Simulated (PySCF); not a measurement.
# Two runs on BSiN2H7

System: BSiN2H7, SMILES BN[SiH2]N.
Method of the first run: TDDFT LDA/def2-SVPD, vertical, gas phase, core orbitals frozen in the response (PySCF 2.14.0).

The geometry comes from this level: PBE0-D3(BJ)/def2-SVP. Text and figures count atoms from 1; the logs count them from 0 in places.

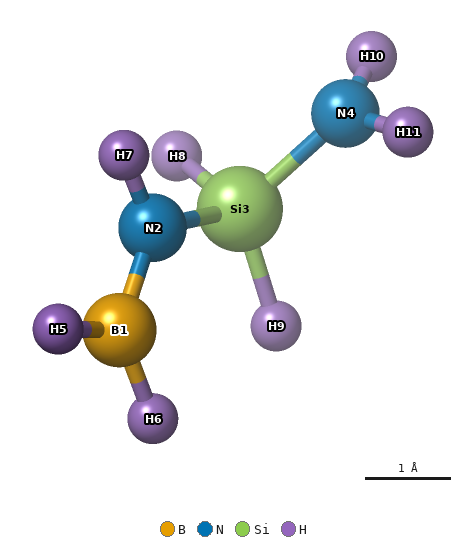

The structure as given in the input (ball-and-stick view, seen at a tilt; atoms are numbered from 1 in the order of the input). Bond lengths as drawn: B–H 1.21 Å, B–N 1.40 Å, H–N 1.01 to 1.02 Å, H–Si 1.49 Å and N–Si 1.72 to 1.76 Å.

## Input file, the first run
```
{"job": {"kind": "uv", "xc": "LDA", "basis": "def2-SVPD", "ip": true}, "charge": 0, "multiplicity": 1}
B      2.043274     0.141229    -0.485978
N      0.876316     0.234783     0.283384
Si    -0.647944    -0.607242     0.028421
N     -1.938371     0.533155     0.047023
H      3.020739     0.785849    -0.175205
H      2.057001    -0.582839    -1.456557
H      0.899088     0.866168     1.080684
H     -0.954927    -1.544618     1.150404
H     -0.442256    -1.371567    -1.236211
H     -2.824057     0.295326     0.476068
H     -2.052254     1.222810    -0.686576
```

The first line tells a small driver script what to run in PySCF; the rest is the geometry in Å.

Launched with:
```bash
OMP_NUM_THREADS=1 python <driver script> task.json out
```

Hardware: 1 CPU thread, shared host.

## Output (the first run)
```
coarse grid: 9176 points
cycle   1  E = -425.4147405212  dE =  8.663e-02  |g| = 6.221e-01  |ddm| = 4.730e+00
cycle   2  E = -425.1649937558  dE =  2.497e-01  |g| = 1.204e+00  |ddm| = 2.752e+00
cycle   3  E = -425.5013958716  dE = -3.364e-01  |g| = 1.352e-01  |ddm| = 2.070e+00
cycle   4  E = -425.5066410578  dE = -5.245e-03  |g| = 4.712e-02  |ddm| = 2.372e-01
cycle   5  E = -425.5071679275  dE = -5.269e-04  |g| = 2.147e-02  |ddm| = 6.692e-02
cycle   6  E = -425.5072688234  dE = -1.009e-04  |g| = 5.706e-03  |ddm| = 3.183e-02
cycle   7  E = -425.5072774361  dE = -8.613e-06  |g| = 8.468e-04  |ddm| = 1.070e-02
final grid: 82728 points
cycle   8  E = -425.5704622626  dE = -2.521e-05  |g| = 4.115e-03  |ddm| = 8.227e-02
cycle   9  E = -425.5704493506  dE =  1.291e-05  |g| = 8.634e-03  |ddm| = 1.167e-02
cycle  10  E = -425.5704657935  dE = -1.644e-05  |g| = 7.860e-04  |ddm| = 8.123e-03
cycle  11  E = -425.5704659413  dE = -1.478e-07  |g| = 2.761e-04  |ddm| = 1.242e-03
cycle  12  E = -425.5704659594  dE = -1.814e-08  |g| = 8.964e-05  |ddm| = 4.684e-04
cycle  13  E = -425.5704659613  dE = -1.849e-09  |g| = 1.578e-05  |ddm| = 1.592e-04
cycle  14  E = -425.5704659614  dE = -7.412e-11  |g| = 2.921e-06  |ddm| = 3.098e-05
converged SCF energy = -425.5704659614

Static polarisability (au): isotropic 63.125, principal 53.561 58.953 76.861

Singlet excitations
state   eV       nm        f      main configurations
  1   5.2079    238.1   0.00838   H->L 0.99
  2   6.0489    205.0   0.02881   H->L+1 0.98
  3   6.2042    199.8   0.00692   H-1->L 0.96
  4   6.4853    191.2   0.00962   H->L+2 0.94
  5   6.7635    183.3   0.05793   H-1->L+1 0.75, H-2->L 0.19
  6   6.7767    183.0   0.08810   H-2->L 0.51, H-1->L+1 0.23, H-3->L 0.15
  7   7.0836    175.0   0.02097   H-2->L+1 0.86
  8   7.1654    173.0   0.00169   H-1->L+2 0.95
  9   7.2096    172.0   0.00011   H->L+3 0.98
 10   7.3890    167.8   0.03112   H->L+4 0.84, H-2->L+2 0.09

Triplet excitations (Tamm-Dancoff, eV): 5.1082 5.6778 5.7858 5.8403
Vertical ionisation energy (delta-SCF) = 9.6822 eV
Vertical electron affinity (delta-SCF) = -1.3223 eV
```

The input of the second run differs as follows (lines with − go, lines with + come):
```diff
-"xc": "LDA"
+"xc": "B3LYP"
```

What does this change do to the results?

The total energies belong to different methods, so their difference says nothing on which is more stable or more accurate. The HOMO goes from −6.44 to −7.46 eV. The LUMO goes from −1.28 to −0.28 eV. The dipole moment goes from 2.55 to 2.37 D. The lowest excitation goes from 5.21 to 6.32 eV. The strongest computed line goes from 6.78 to 7.42 eV (the strongest in each run, whichever transition that is). The functional changes from LDA to B3LYP. Exact exchange removes part of the self-interaction error of semilocal functionals, which pushes filled and empty levels apart. The SCF takes 13 iterations against 14.

## Output (the second run)
```
coarse grid: 9176 points
cycle   1  E = -427.8663422103  dE =  9.021e-02  |g| = 5.495e-01  |ddm| = 4.589e+00
cycle   2  E = -427.7840655290  dE =  8.228e-02  |g| = 8.150e-01  |ddm| = 1.850e+00
cycle   3  E = -427.9330643857  dE = -1.490e-01  |g| = 7.275e-02  |ddm| = 1.151e+00
cycle   4  E = -427.9344779966  dE = -1.414e-03  |g| = 2.506e-02  |ddm| = 1.270e-01
cycle   5  E = -427.9346308714  dE = -1.529e-04  |g| = 9.096e-03  |ddm| = 3.673e-02
cycle   6  E = -427.9346480597  dE = -1.719e-05  |g| = 2.565e-03  |ddm| = 1.340e-02
cycle   7  E = -427.9346497093  dE = -1.650e-06  |g| = 2.336e-04  |ddm| = 4.059e-03
final grid: 82728 points
cycle   8  E = -427.9861522363  dE = -1.754e-05  |g| = 4.912e-03  |ddm| = 5.888e-02
cycle   9  E = -427.9861429049  dE =  9.331e-06  |g| = 8.164e-03  |ddm| = 1.491e-02
cycle  10  E = -427.9861576363  dE = -1.473e-05  |g| = 3.030e-04  |ddm| = 8.203e-03
cycle  11  E = -427.9861576519  dE = -1.553e-08  |g| = 1.824e-04  |ddm| = 5.249e-04
cycle  12  E = -427.9861576589  dE = -7.076e-09  |g| = 3.990e-05  |ddm| = 3.444e-04
cycle  13  E = -427.9861576594  dE = -4.088e-10  |g| = 7.338e-06  |ddm| = 7.062e-05
converged SCF energy = -427.9861576594

Static polarisability (au): isotropic 59.509, principal 50.942 55.877 71.707

Singlet excitations
state   eV       nm        f      main configurations
  1   6.3166    196.3   0.03233   H->L 0.74, H->L+1 0.24
  2   6.5138    190.3   0.01212   H->L+1 0.74, H->L 0.24
  3   6.7647    183.3   0.00370   H-2->L 0.76, H-1->L 0.19
  4   7.1415    173.6   0.01350   H->L+2 0.93
  5   7.4213    167.1   0.24690   H-1->L 0.63, H-1->L+1 0.18, H-2->L 0.14
  6   7.5576    164.1   0.02800   H-1->L+1 0.65, H-1->L+2 0.15, H-1->L 0.09
  7   7.7843    159.3   0.00548   H->L+3 0.87
  8   7.8411    158.1   0.00330   H-2->L+1 0.81
  9   7.8899    157.1   0.01182   H->L+4 0.41, H-1->L+2 0.28
 10   7.9477    156.0   0.00511   H-1->L+2 0.49, H->L+4 0.28

Triplet excitations (Tamm-Dancoff, eV): 5.8743 6.0538 6.1517 6.5148
Vertical ionisation energy (delta-SCF) = 9.8236 eV
```

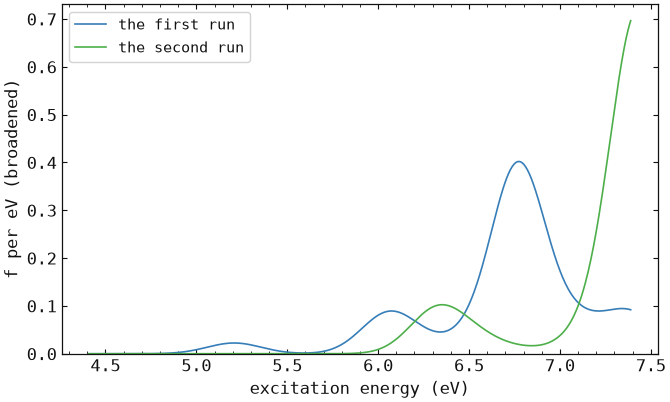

Absorption of the two runs from their computed states, each broadened by a Gaussian of 0.35 eV full width; the range ends where the shorter list of states ends.

## The two runs side by side

| quantity | the first run | the second run |
| --- | --- | --- |
| outcome | converged | converged |
| total energy (hartree) | −425.570466 | −427.986158 |
| HOMO (eV) | −6.44 | −7.46 |
| LUMO (eV) | −1.28 | −0.28 |
| dipole moment (D) | 2.55 | 2.37 |
| lowest excitation (eV) | 5.21 | 6.32 |
| SCF iterations | 14 | 13 |
| strongest computed line (eV) | 6.78 | 7.42 |
| basis functions | 140 | 140 |
| wall time (shared host) | 67 s | 72 s |

Hardware used for the timed runs behind this: one thread of Arm Neoverse V1. The machines were shared with other jobs.
